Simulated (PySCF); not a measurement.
# MoNOH: structure of the singlet

Where does singlet MoNOH go from a bent start, is the end point a minimum, and what are its modes, charges and moments?

The runs use PySCF 2.14.0; PBE0, basis Mo def2-TZVP with ECP28, N def2-TZVP, O def2-TZVP, H def2-TZVP, scalar-relativistic core potentials, no spin–orbit coupling, density fitting.

## Step 1: The starting structure

4 atoms, charge 0, spin multiplicity 1.

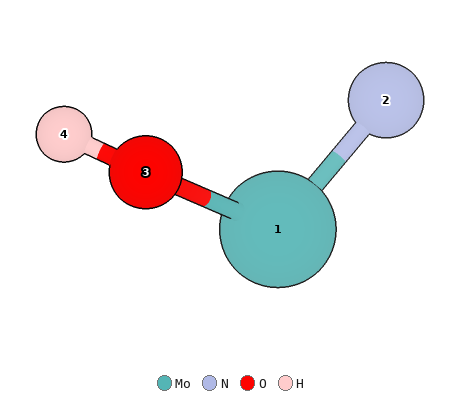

As it starts; molybdenum teal, nitrogen light blue, oxygen red, hydrogen pink; atoms are numbered from 1 in the order of the file.

```xyz
4
charge 0 multiplicity 1
Mo    0.0000    0.0000    0.0000
N     1.4827    0.0000    1.0382
O    -1.6465    0.0000    1.1529
H    -2.1520    0.7354    1.5068
```

## Step 2: First SCF at the start

One driver script runs all steps and calls PySCF; scf.py shows how it sets up the SCF of each step. The optimiser is the driver's own. After this first run the driver tries any further starts and a stability analysis.

File scf.py:

```python
from pyscf import gto, scf, dft
mol = gto.M(atom='''
Mo     0.000000     0.000000     0.000000
N      1.482700     0.000000     1.038200
O     -1.646500     0.000000     1.152900
H     -2.152000     0.735400     1.506800''',
    basis={'Mo': 'def2-TZVP', 'N': 'def2-TZVP', 'O': 'def2-TZVP', 'H': 'def2-TZVP'},
    ecp={'Mo': 'def2-TZVP'},
    charge=0, spin=0)
mf = dft.RKS(mol, xc='PBE0')
mf.grids.atom_grid = (50, 194)
aux = {'Mo': 'def2-universal-JKFIT', 'N': 'def2-universal-JKFIT', 'O': 'def2-universal-JKFIT', 'H': 'def2-universal-JKFIT'}
mf = mf.density_fit(auxbasis=aux)
mf.conv_tol = 1e-08
mf.diis_space = 10
mf.max_cycle = 60
mf.init_guess = 'minao'
mf.verbose = 4
mf.kernel()
```

Started as:

```
OMP_NUM_THREADS=4 python axn.py task.json out
```

The log of the run, shortened:

```text
[... the frontier levels of the middle cycles are left out ...]
init E= -191.969490501654
  HOMO = -0.421003235894879  LUMO = -0.406943661118212  gap/eV = 0.38258
cycle= 1 E= -198.374757736908  delta_E= -6.41  |g|= 0.987  |ddm|= 3.84
  HOMO = -0.0719485490786759  LUMO = -0.0624055229366487  gap/eV = 0.25968
cycle= 2 E= -196.097315243952  delta_E= 2.28  |g|= 2.86  |ddm|= 2.55
  HOMO = -0.13594634325338  LUMO = -0.0918583224458551  gap/eV = 1.19970
cycle= 3 E= -198.513039437343  delta_E= -2.42  |g|= 0.489  |ddm|= 2.33
cycle= 4 E= -198.536862518258  delta_E= -0.0238  |g|= 0.443  |ddm|= 0.518
cycle= 5 E= -198.505250626855  delta_E= 0.0316  |g|= 0.584  |ddm|= 0.434
cycle= 6 E= -198.577651941401  delta_E= -0.0724  |g|= 0.037  |ddm|= 0.27
cycle= 7 E= -198.578081452129  delta_E= -0.00043  |g|= 0.0146  |ddm|= 0.0377
cycle= 8 E= -198.578225543605  delta_E= -0.000144  |g|= 0.00537  |ddm|= 0.0239
cycle= 9 E= -198.578355329935  delta_E= -0.00013  |g|= 0.00413  |ddm|= 0.0327
cycle= 10 E= -198.578460917093  delta_E= -0.000106  |g|= 0.00327  |ddm|= 0.0296
cycle= 11 E= -198.578605979236  delta_E= -0.000145  |g|= 0.0031  |ddm|= 0.0438
cycle= 12 E= -198.578911734439  delta_E= -0.000306  |g|= 0.00281  |ddm|= 0.102
cycle= 13 E= -198.579354726926  delta_E= -0.000443  |g|= 0.004  |ddm|= 0.191
cycle= 14 E= -198.579334132513  delta_E= 2.06e-05  |g|= 0.00302  |ddm|= 0.0118
cycle= 15 E= -198.579627057688  delta_E= -0.000293  |g|= 0.00486  |ddm|= 0.207
cycle= 16 E= -198.579687411725  delta_E= -6.04e-05  |g|= 0.00485  |ddm|= 0.0802
cycle= 17 E= -198.579679102142  delta_E= 8.31e-06  |g|= 0.00109  |ddm|= 0.0294
cycle= 18 E= -198.579723251121  delta_E= -4.41e-05  |g|= 0.000951  |ddm|= 0.0919
cycle= 19 E= -198.579730201338  delta_E= -6.95e-06  |g|= 0.00087  |ddm|= 0.039
cycle= 20 E= -198.579731471383  delta_E= -1.27e-06  |g|= 0.000316  |ddm|= 0.0143
cycle= 21 E= -198.579731492465  delta_E= -2.11e-08  |g|= 0.00046  |ddm|= 0.00632
cycle= 22 E= -198.579731543484  delta_E= -5.1e-08  |g|= 0.000236  |ddm|= 0.00105
cycle= 23 E= -198.57973156688  delta_E= -2.34e-08  |g|= 3.12e-05  |ddm|= 0.000584
cycle= 24 E= -198.579731570999  delta_E= -4.12e-09  |g|= 7.65e-05  |ddm|= 0.00179
  HOMO = -0.203683690211982  LUMO = -0.120607936355718  gap/eV = 2.26061
Extra cycle  E= -198.579731565681  delta_E= 5.32e-09  |g|= 0.000189  |ddm|= 0.000172
converged SCF energy = -198.579731565681
```

This step, with its further starts and checks, needed 6.1 s of wall time on 4 threads of Arm Neoverse V2, shared host.

The starts that the driver tried:

| start | energy (Eh) |
| --- | --- |
| the minimal-basis guess | -198.579732 |
| a thermally smeared density | -198.579732 |
| a smeared PBE density | -198.579732 |

The test of internal stability and the other starts found no lower closed-shell solution.

## Step 3: Relaxation: bent start, singlet

The program finds C1 symmetry in the start. Threshold on the gradient: 0.0003 Eh/bohr, with a further test on the energy change.

Edit scf.py of step 2 so:

```diff
@@ -3,4 +3,4 @@
-Mo     0.000000     0.000000     0.000000
-N      1.482700     0.000000     1.038200
-O     -1.646500     0.000000     1.152900
-H     -2.152000     0.735400     1.506800''',
+Mo     0.060058    -0.005749    -0.267604
+N      1.542758    -0.005749     0.770596
+O     -1.586442    -0.005749     0.885296
+H     -2.091942     0.729651     1.239196''',
@@ -17 +16,0 @@
-mf.init_guess = 'minao'
```

Energy and gradient, step by step:

| step | energy (Eh) | change (kJ/mol) | largest gradient (Eh/bohr) |
| --- | --- | --- | --- |
| 0 | -198.579732 | 0.00 | 0.12117 |
| 1 | -198.616919 | -97.64 | 0.02285 |
| 2 | -198.617419 | -98.95 | 0.00834 |
| 3 | -198.617601 | -99.43 | 0.00231 |
| 4 | -198.617889 | -100.18 | 0.00481 |
| 5 | -198.618552 | -101.92 | 0.01144 |
| 6 | -198.620370 | -106.70 | 0.02763 |
| 7 | -198.621569 | -109.84 | 0.03092 |
| 8 | -198.623483 | -114.87 | 0.01570 |
| 9 | -198.625007 | -118.87 | 0.00980 |
| 10 | -198.626843 | -123.69 | 0.01886 |
| 11 | -198.627896 | -126.45 | 0.00504 |
| 12 | -198.628246 | -127.37 | 0.01028 |
| 13 | -198.628336 | -127.61 | 0.00654 |
| 14 | -198.628440 | -127.88 | 0.00107 |
| 15 | -198.628457 | -127.93 | 0.00085 |
| 16 | -198.628461 | -127.94 | 0.00027 |
| 17 | -198.628461 | -127.94 | 0.00017 |

The walk took 23 s.

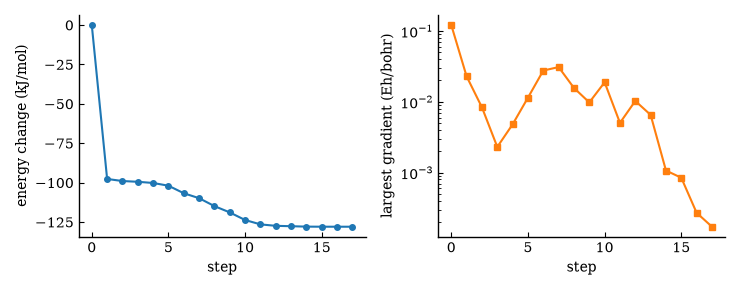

Energy and largest gradient along the walk.

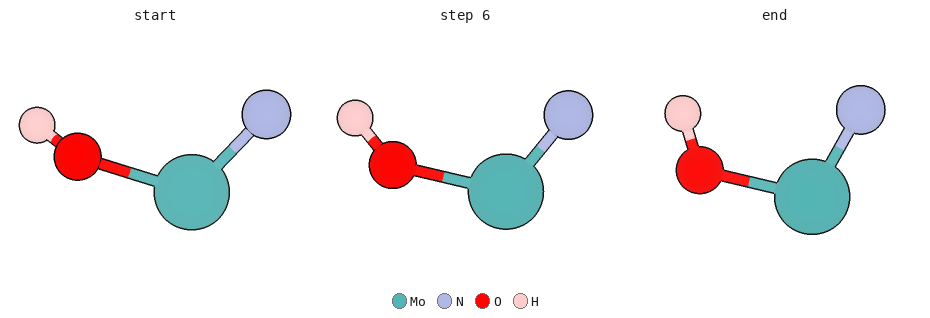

Start and end of the relaxation, with a step between.

End point (Cs, 17 steps, 127.9 kJ/mol gained): Mo–N 1.617 Å, Mo–O 1.869 Å, O–H 0.960 Å; H–O–Mo 119.9°, N–Mo–O 105.9°.

## Step 4: Vibrations and properties at this point

On the finer grid the gradient is checked again; gradients at displacements of ±0.02 bohr then give force constants and infrared intensities.

Edit scf.py of step 3 so:

```diff
@@ -3,4 +3,4 @@
-Mo     0.060058    -0.005749    -0.267604
-N      1.542758    -0.005749     0.770596
-O     -1.586442    -0.005749     0.885296
-H     -2.091942     0.729651     1.239196''',
+Mo     0.097569    -0.104732    -0.226170
+N      1.210308     0.317126     0.868523
+O     -1.555978     0.318896     0.535083
+H     -1.593149     0.707066     1.412920''',
@@ -11 +11 @@
-mf.grids.atom_grid = (50, 194)
+mf.grids.atom_grid = (75, 302)
@@ -14 +14 @@
-mf.conv_tol = 1e-08
+mf.conv_tol = 1e-10
```

The driver hands on the density of the step before, so the log starts near convergence.

Log of the central SCF (cycles and frontier levels):

```text
init E= -198.628450472743
  HOMO = -0.191446876081098  LUMO = -0.103183229928231  gap/eV = 2.40178
cycle= 1 E= -198.628450472593  delta_E= 1.5e-10  |g|= 2.85e-05  |ddm|= 1.96e-05
  HOMO = -0.191442303358976  LUMO = -0.103177575211025  gap/eV = 2.40181
cycle= 2 E= -198.628450470026  delta_E= 2.57e-09  |g|= 0.000117  |ddm|= 7.21e-05
  HOMO = -0.191445779767811  LUMO = -0.103181807744863  gap/eV = 2.40179
cycle= 3 E= -198.628450472757  delta_E= -2.73e-09  |g|= 7.97e-07  |ddm|= 5.83e-05
  HOMO = -0.19144583025701  LUMO = -0.103181850005311  gap/eV = 2.40179
cycle= 4 E= -198.628450472758  delta_E= -9.66e-13  |g|= 6.48e-07  |ddm|= 2.13e-06
  HOMO = -0.191445665573166  LUMO = -0.10318161320009  gap/eV = 2.40179
Extra cycle  E= -198.628450472758  delta_E= 3.98e-13  |g|= 1.41e-06  |ddm|= 2.34e-06
converged SCF energy = -198.628450472758
```

The whole step took 32 s.

Geometry: Cs; Mo–N 1.617 Å, Mo–O 1.869 Å, O–H 0.961 Å; H–O–Mo 119.9°, N–Mo–O 105.9°.

Modes, for the most abundant isotopes:

```csv
symmetry,ω (cm⁻¹),IR (km/mol),μ (u)
a',263,15.1,7.56
a'',548,120,1.15
a',625,353,1.93
a',705,36.1,2.26
a',1182,101,15.62
a',3895,236,1.07
```

No imaginary mode, so this is a minimum.

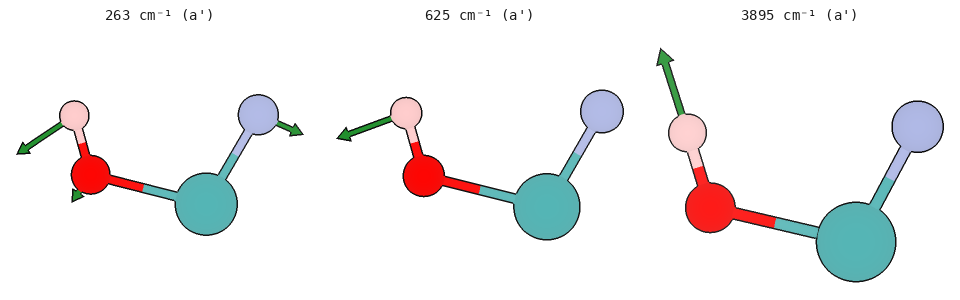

How the atoms move in 3 of the modes.

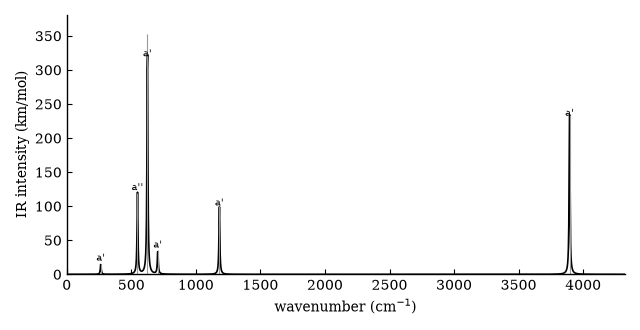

The harmonic infrared spectrum (widths in cm⁻¹). Lines are broadened to a width of 8 cm⁻¹ (Lorentzian).

Properties at this point:

- Dipole moment: 2.53 D
- Highest occupied level: -5.21 eV
- Lowest empty level: -2.81 eV
- Rotational constants: 0.6476, 0.2656, 0.1883 cm⁻¹
- Zero-point energy: 43.2 kJ/mol
- Principal polarisabilities: 58.0, 76.0, 86.8 bohr³
- Atomisation energy without zero-point energy: 1209 kJ/mol
- Principal traceless quadrupole moments about the centre of mass: -9.06, -4.40, 13.46 D Å
- Entropy at 298.15 K and 1 bar: 279.8 J/(mol K)
- Heat capacity Cp at 298.15 K: 53.8 J/(mol K)
- Enthalpy at 298.15 K above 0 K: 12.37 kJ/mol
- Rotational symmetry number: 1

Charges (e) and bond orders:

```json
{"atom": "Mo1", "Mulliken": "0.87", "Löwdin": "0.42", "polar tensor": "1.17", "Mayer order to Mo1": "–"}
{"atom": "N2", "Mulliken": "-0.51", "Löwdin": "-0.29", "polar tensor": "-0.55", "Mayer order to Mo1": "2.95"}
{"atom": "O3", "Mulliken": "-0.72", "Löwdin": "-0.30", "polar tensor": "-0.97", "Mayer order to Mo1": "1.12"}
{"atom": "H4", "Mulliken": "0.36", "Löwdin": "0.17", "polar tensor": "0.34", "Mayer order to Mo1": "0.01"}
```

Outer orbital energies (eV). occupied: -19.65, -14.35, -10.85, -10.11, -9.14, -9.08, -8.67, -5.21; empty: -2.81, -2.76, -0.94, -0.02.

Mulliken populations on Mo1 (outside its core potential): s 2.66, p 6.11, d 4.32, f 0.04.

## Step 5: The broken-symmetry singlet

A stability analysis found the closed shell of the lowest minimum unstable towards spin polarisation, so the unrestricted solution is followed.

The program finds Cs symmetry in the start, which may break.

Edit scf.py of step 4 so:

```diff
@@ -3,4 +3,4 @@
-Mo     0.097569    -0.104732    -0.226170
-N      1.210308     0.317126     0.868523
-O     -1.555978     0.318896     0.535083
-H     -1.593149     0.707066     1.412920''',
+Mo     0.097513    -0.104734    -0.226180
+N      1.210252     0.317125     0.868514
+O     -1.556034     0.318894     0.535074
+H     -1.593205     0.707065     1.412910''',
@@ -10,2 +10,2 @@
-mf = dft.RKS(mol, xc='PBE0')
-mf.grids.atom_grid = (75, 302)
+mf = dft.UKS(mol, xc='PBE0')
+mf.grids.atom_grid = (50, 194)
@@ -14 +14 @@
-mf.conv_tol = 1e-10
+mf.conv_tol = 1e-08
```

The optimiser's trace:

| step | energy (Eh) | change (kJ/mol) | largest gradient (Eh/bohr) |
| --- | --- | --- | --- |
| 0 | -198.648603 | 0.00 | 0.01368 |
| 1 | -198.649420 | -2.14 | 0.00470 |
| 2 | -198.649673 | -2.81 | 0.00164 |
| 3 | -198.649760 | -3.04 | 0.00282 |
| 4 | -198.649781 | -3.09 | 0.00148 |
| 5 | -198.649798 | -3.14 | 0.00066 |
| 6 | -198.649807 | -3.16 | 0.00076 |
| 7 | -198.649810 | -3.17 | 0.00034 |
| 8 | -198.649810 | -3.17 | 0.00006 |

The walk took 18 s.

Positions (Å) and forces (eV/Å) along the way:

```
step 0
Mo   0.098  -0.105  -0.226   0.469  -0.043  -0.034
N    1.210   0.317   0.869   0.273  -0.051  -0.087
O   -1.556   0.319   0.535  -0.703   0.128   0.199
H   -1.593   0.707   1.413  -0.039  -0.033  -0.078
step 1
Mo   0.105  -0.103  -0.214   0.217   0.051   0.132
N    1.248   0.312   0.856   0.072  -0.070  -0.139
O   -1.577   0.325   0.535  -0.241  -0.015  -0.046
H   -1.617   0.705   1.413  -0.048   0.034   0.054
step 4
Mo   0.114  -0.092  -0.192  -0.030  -0.002  -0.005
N    1.303   0.297   0.833   0.004  -0.002  -0.001
O   -1.598   0.324   0.537   0.076  -0.006  -0.005
H   -1.661   0.710   1.412  -0.050   0.010   0.011
step 8
Mo   0.118  -0.091  -0.191   0.003  -0.002  -0.002
N    1.316   0.293   0.826   0.001   0.000   0.002
O   -1.590   0.325   0.542  -0.003   0.000  -0.001
H   -1.685   0.712   1.414  -0.001   0.002   0.000
```

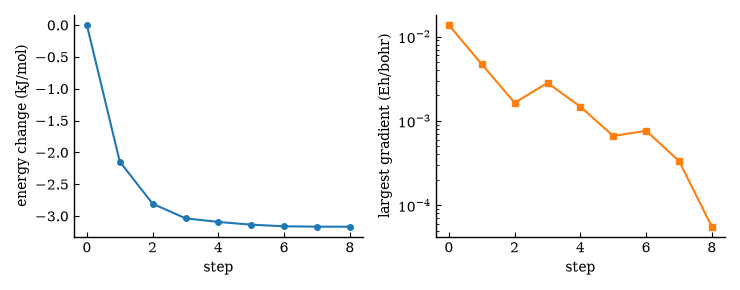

How energy and gradient fall.

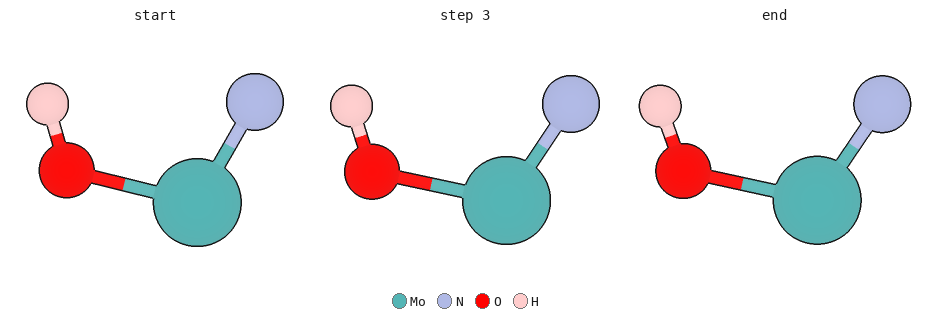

The geometry along the walk, at one scale.

It settles in Cs symmetry, 3.2 kJ/mol below the start, after 8 steps: Mo–N 1.618 Å, Mo–O 1.904 Å, O–H 0.959 Å; H–O–Mo 121.8°, N–Mo–O 111.8°.

## Step 6: Hessian and properties

The same treatment as at the point before.

Edit scf.py of step 5 so:

```diff
@@ -3,4 +3,4 @@
-Mo     0.097513    -0.104734    -0.226180
-N      1.210252     0.317125     0.868514
-O     -1.556034     0.318894     0.535074
-H     -1.593205     0.707065     1.412910''',
+Mo     0.095899    -0.099419    -0.213878
+N      1.294194     0.284343     0.802667
+O     -1.611939     0.315261     0.518975
+H     -1.707010     0.704380     1.390199''',
@@ -11 +11 @@
-mf.grids.atom_grid = (50, 194)
+mf.grids.atom_grid = (75, 302)
@@ -14 +14 @@
-mf.conv_tol = 1e-08
+mf.conv_tol = 1e-10
```

SCF at the final geometry:

```text
init E= -198.649842821094
[... the frontier-level lines of each cycle are left out ...]
cycle= 1 E= -198.649842819396  delta_E= 1.7e-09  |g|= 6.75e-05  |ddm|= 4.06e-05
cycle= 2 E= -198.649842791907  delta_E= 2.75e-08  |g|= 0.000271  |ddm|= 0.00016
cycle= 3 E= -198.649842821233  delta_E= -2.93e-08  |g|= 1.63e-06  |ddm|= 0.000128
cycle= 4 E= -198.649842821235  delta_E= -2.16e-12  |g|= 9.37e-07  |ddm|= 2.05e-06
Extra cycle  E= -198.649842821236  delta_E= -7.96e-13  |g|= 2.08e-06  |ddm|= 3.66e-06
converged SCF energy = -198.649842821236  <S^2> = 0.99459387  2S+1 = 2.2312273
```

The whole step needed 61 s of wall time on 4 threads of Arm Neoverse V2, shared host.

Geometry: Cs; Mo–N 1.618 Å, Mo–O 1.904 Å, O–H 0.959 Å; H–O–Mo 121.8°, N–Mo–O 111.8°.

Harmonic modes (main isotopes):

```json
{"ω (cm⁻¹)": "226", "IR (km/mol)": "6.3", "μ (u)": "7.03"}
{"ω (cm⁻¹)": "404", "IR (km/mol)": "115", "μ (u)": "1.16"}
{"ω (cm⁻¹)": "629", "IR (km/mol)": "309", "μ (u)": "3.55"}
{"ω (cm⁻¹)": "696", "IR (km/mol)": "12.9", "μ (u)": "1.49"}
{"ω (cm⁻¹)": "1174", "IR (km/mol)": "94.1", "μ (u)": "15.61"}
{"ω (cm⁻¹)": "3912", "IR (km/mol)": "176", "μ (u)": "1.07"}
```

Every mode is real; the point is a minimum.

The SCF density has lower symmetry than the nuclear frame, so the modes carry no labels.

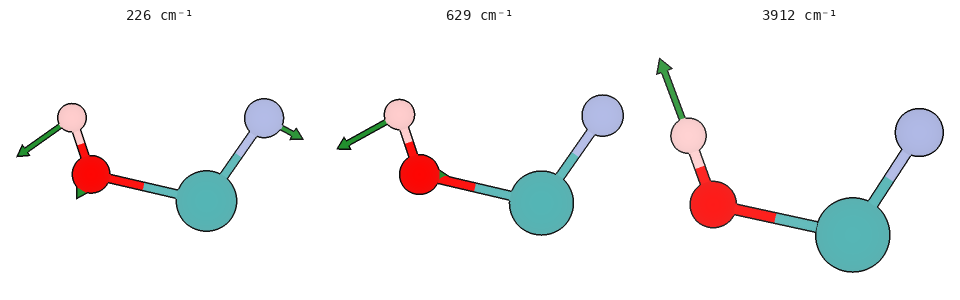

Displacements of 3 of the modes, as arrows (one member where a mode is degenerate).

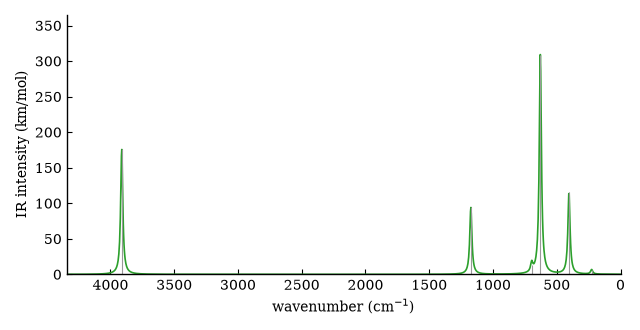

The harmonic infrared spectrum (widths in cm⁻¹). Lines are broadened to a width of 20 cm⁻¹ (Lorentzian).

Properties at this point:

```yaml
Dipole_moment: 2.66 D
Highest_occupied_level: -5.78 eV
Lowest_empty_level: -2.57 eV
Rotational_constants: 0.7258, 0.2423, 0.1817 cm⁻¹
Zero-point_energy: 42.1 kJ/mol
Principal_polarisabilities: 54.6, 58.1, 58.3 bohr³
Atomisation_energy_without_zero-point_energy: 1265 kJ/mol
Principal_traceless_quadrupole_moments_about_the_centre_of_mass: -10.47, -0.83, 11.30 D Å
Entropy_at_298.15_K_and_1_bar: 282.7 J/(mol K)
Heat_capacity_Cp_at_298.15_K: 55.4 J/(mol K)
Enthalpy_at_298.15_K_above_0_K: 12.81 kJ/mol
Rotational_symmetry_number: 1
Spin_squared_⟨S²⟩: 0.995
```

Charges (e) and bond orders:

```json
{"atom": "Mo1", "Mulliken": "0.92", "Löwdin": "0.48", "polar tensor": "1.22", "spin (Mulliken)": "0.00", "Mayer order to Mo1": "–"}
{"atom": "N2", "Mulliken": "-0.50", "Löwdin": "-0.30", "polar tensor": "-0.61", "spin (Mulliken)": "0.00", "Mayer order to Mo1": "2.90"}
{"atom": "O3", "Mulliken": "-0.76", "Löwdin": "-0.35", "polar tensor": "-0.93", "spin (Mulliken)": "0.00", "Mayer order to Mo1": "0.97"}
{"atom": "H4", "Mulliken": "0.35", "Löwdin": "0.16", "polar tensor": "0.31", "spin (Mulliken)": "0.00", "Mayer order to Mo1": "0.01"}
```

Mulliken populations on Mo1 (outside its core potential): s 2.42, p 6.18, d 4.44, f 0.04.

## Step 7: All stationary points

| spin | group | bonds | imaginary modes (cm⁻¹) | ΔE (kJ/mol) | with zero-point energy |
| --- | --- | --- | --- | --- | --- |
| broken-symmetry (Ms = 0) | Cs (density of lower symmetry) | Mo–N 1.618 Å, Mo–O 1.904 Å, O–H 0.959 Å | none | 0.0 | 0.0 |
| singlet | Cs | Mo–N 1.617 Å, Mo–O 1.869 Å, O–H 0.961 Å | none | 56.2 | 57.2 |

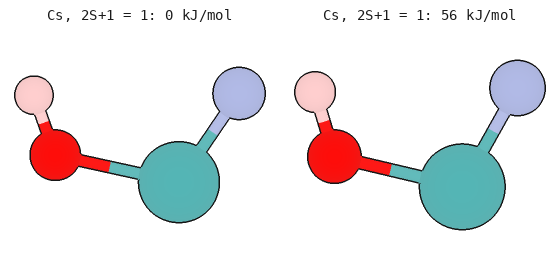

The points, lowest first (molybdenum teal, nitrogen light blue, oxygen red, hydrogen pink).

## Step 8: Results

| quantity | value |
| --- | --- |
| minimum | broken-symmetry (Ms = 0), Cs |
| geometry | Mo–N 1.618 Å, Mo–O 1.904 Å, O–H 0.959 Å; H–O–Mo 121.8°, N–Mo–O 111.8° |
| wavenumbers (cm⁻¹) | 226, 404, 629, 696, 1174, 3912 |
| dipole moment | 2.66 D |
| highest occupied, lowest empty level (either spin) | -5.78, -2.57 eV |
| polar-tensor charge of Mo1 | +1.22 e |
| zero-point energy | 42.1 kJ/mol |
| entropy at 298.15 K | 282.7 J/(mol K) |
| atomisation energy (no zero-point energy) | 1265 kJ/mol |
| ⟨S²⟩ | 0.995 |

What this shows: The bent start (C1) ends in a minimum of Cs symmetry. The determinant is spin-contaminated (⟨S²⟩ = 0.99 against 0.00), so it is no pure spin state. In the infrared the band at 629 cm⁻¹ leads. Other starts or spin states, not run here, may lie lower. The determinant is spin-contaminated (⟨S²⟩ = 0.99, pure value 0.00). The SCF density has lower symmetry than the nuclear frame.

The search up to here took 2.4 min.
